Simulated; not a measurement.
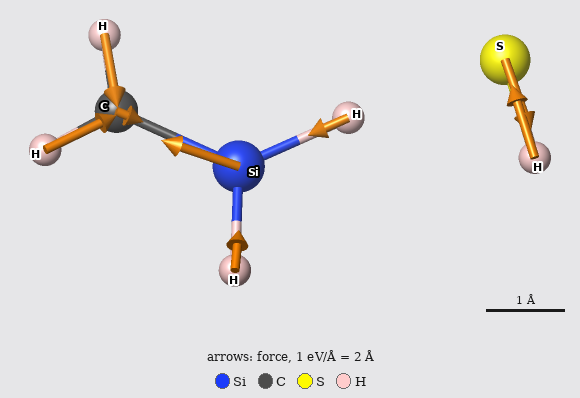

Starting geometry of CH5SSi (charge −1) with the computed forces as orange arrows. Style: ball-and-stick. Shown at a tilt.

All numbers below come from an electronic-structure code, RKS PBE0-D4/def2-TZVPD.

Input
```yaml
crystal:
  periodic: [false, false, false]
  atoms:
    - {symbol: Si, position_ang: [0.145271, -0.524531, 0.189234]}
    - {symbol: C, position_ang: [1.411356, -0.220237, 1.349937]}
    - {symbol: S, position_ang: [-2.005476, 1.694168, -1.876960]}
    - {symbol: H, position_ang: [-0.837275, 0.481142, -0.515294]}
    - {symbol: H, position_ang: [-2.464121, 0.529398, -2.423414]}
    - {symbol: H, position_ang: [1.532541, 0.758108, 1.842819]}
    - {symbol: H, position_ang: [2.131398, -0.991493, 1.670325]}
    - {symbol: H, position_ang: [0.208487, -1.938853, -0.367317]}
basis:
  gaussian: {orbitals: def2-TZVPD}
total_charge: -1
hamiltonian: {xc: pbe0, dispersion: d4}
relax: {f_tol: 0.005, max_steps: 200}
```

Run as
```bash
dft run in.yaml --threads 2 --pin off --events-out ev --progress --plain --max-ram 4352MiB
```

**What follows when this structure is relaxed?**

It isn't relaxed: the largest force vector, on Si1, is 0.55 eV/Å. The final displacements have little in common with the starting forces (cosine between the two patterns 0.23). S3 moves most after the best rigid fit: 0.23 Å. By element the largest moves are S 0.23 Å, H 0.22 Å, Si 0.15 Å, C 0.04 Å. Near-neighbour distances that change, for instance: Si1–H4 1.573 → 1.517 Å, Si1–C2 1.744 → 1.714 Å, Si1–H8 1.521 → 1.495 Å, S3–H5 1.366 → 1.346 Å. Bond angles that change, for instance: C2–Si1–H8 112.1° → 114.7°. The energy falls by 0.050 eV in 13 accepted moves (14 points after the start). The largest force component goes from 0.51 to 0.0035 eV/Å. The line search rejected the trial step at point 3 of the run, counted from 0.

Cost: the PBE0-D4/def2-TZVPD run behind this (8 atoms in its input) took 29 s on 2 threads of Intel Xeon 6975P-C. The host was shared with other jobs. The program was a development build.
